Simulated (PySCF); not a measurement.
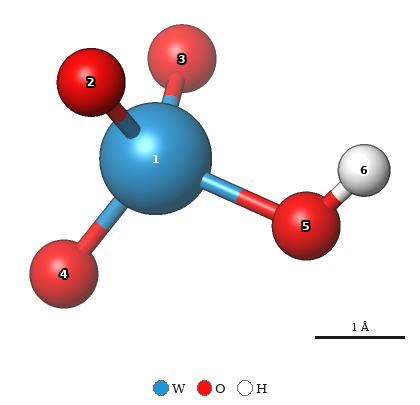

**Figure 1.** The structure as given in the input (ball-and-stick view, seen at a tilt; atoms are numbered from 1 in the order of the input). Sticks mark near contacts. Bond lengths as drawn: H–O 0.97 Å and O–W 1.76 to 1.96 Å.

Single-point calculation of WHO$_{4}$ (charge −1)

WHO$_{4}$ (W(O)3(OH)-), charge −1, computed with RKS B3LYP, W def2-SVP with ECP60, O def2-SVP, H def2-SVP; non-relativistic Hamiltonian with a scalar-relativistic core potential; density fitting (PySCF 2.14.0).

It belongs to a series of runs on one base structure; here: the relaxed geometry in its symmetry frame.

Input:
```python
mol = gto.M(atom='''
W      0.01646    -0.01646     0.01292
O      0.94977     1.07416     1.02968
O     -1.07416    -0.94977     1.02968
O      1.07997    -1.07997    -0.89660
O     -1.03996     1.03996    -1.25672
H     -1.66486     1.66486    -0.86720''',
    basis={'W': 'def2-SVP', 'O': 'def2-SVP', 'H': 'def2-SVP'},
    ecp={'W': 'def2-SVP'},
    charge=-1, spin=0)
mf = dft.RKS(mol, xc='B3LYP')
mf.grids.atom_grid = (50, 194)  # f atoms: at least (60, 302), unpruned
mf = mf.density_fit()  # W def2-universal-JKFIT, O def2-universal-JKFIT, H def2-universal-JKFIT
mf.conv_tol = 1e-08; mf.max_cycle = 55
mf.kernel(dm0)
```

The script is an equivalent of the set-up of the self-consistent field. The run itself was carried out by a driver, which started from the orbitals of the step before it where there was one and computed the further properties.

Machine: 2 threads of Arm Neoverse V2, 24 GiB of memory available, shared host.

Run as:
```bash
OMP_NUM_THREADS=2 python <driver script>
```

Log:
```
init E= -382.295151166487
  HOMO = 0.0574295335564479  LUMO = 0.185137774861502  gap/eV = 3.47512
cycle= 1 E= -367.805234308088  delta_E= 14.5  |g|= 2.14  |ddm|= 4.04
  HOMO = -0.300517206591676  LUMO = 0.044743398467034  gap/eV = 9.39502
cycle= 2 E= -366.103455746129  delta_E=  1.7  |g|= 3.55  |ddm|= 3.69
  HOMO = -0.0800159159110923  LUMO = 0.0990761312898134  gap/eV = 4.87334
cycle= 3 E= -368.435177708926  delta_E= -2.33  |g|= 1.01  |ddm|= 2.76
  HOMO = -0.0938139246461365  LUMO = 0.140367111611476  gap/eV = 6.37239
cycle= 4 E= -368.637365846376  delta_E= -0.202  |g|= 0.17  |ddm|= 0.782
  HOMO = -0.0819795182216394  LUMO = 0.148125853428517  gap/eV = 6.26149
cycle= 5 E= -368.640723760812  delta_E= -0.00336  |g|= 0.0919  |ddm|= 0.166
  HOMO = -0.0902771902445741  LUMO = 0.146714105189684  gap/eV = 6.44886
cycle= 6 E= -368.642101671399  delta_E= -0.00138  |g|= 0.0401  |ddm|= 0.0964
  HOMO = -0.0901351076954449  LUMO = 0.146272955632994  gap/eV = 6.43299
cycle= 7 E= -368.642375312494  delta_E= -0.000274  |g|= 0.0178  |ddm|= 0.0367
  HOMO = -0.0891225746167579  LUMO = 0.146109145511057  gap/eV = 6.40098
cycle= 8 E= -368.64244312863  delta_E= -6.78e-05  |g|= 0.00127  |ddm|= 0.0141
  HOMO = -0.0891883419962327  LUMO = 0.146093776319272  gap/eV = 6.40235
cycle= 9 E= -368.642443412812  delta_E= -2.84e-07  |g|= 0.000284  |ddm|= 0.00111
  HOMO = -0.0891965719510617  LUMO = 0.146093967104799  gap/eV = 6.40258
cycle= 10 E= -368.642443427248  delta_E= -1.44e-08  |g|= 7.43e-05  |ddm|= 0.000229
  HOMO = -0.0892028905666593  LUMO = 0.146097002153476  gap/eV = 6.40284
cycle= 11 E= -368.642443428467  delta_E= -1.22e-09  |g|= 1.62e-05  |ddm|= 7.01e-05
  HOMO = -0.0892009099132512  LUMO = 0.146096297517463  gap/eV = 6.40276
```

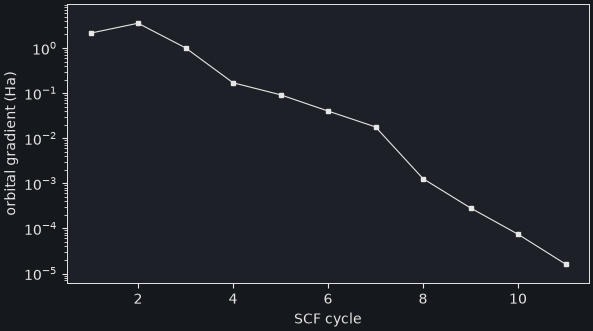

**Figure 2.** Convergence of the self-consistent field: orbital gradient against the SCF cycle. The residual falls almost steadily, with no more than small rises.

```
Extra cycle  E= -368.642443428093  delta_E= 3.75e-10  |g|= 4.59e-05  |ddm|= 4.42e-05
converged SCF energy = -368.642443428093
```

Summary:

| quantity | value |
| --- | --- |
| outcome | converged |
| total energy | −368.642443 hartree |
| HOMO | −2.43 eV |
| LUMO | 3.98 eV |
| wall time | 1 s (CPU time 2 s) |
| peak memory | 0.67 GiB |
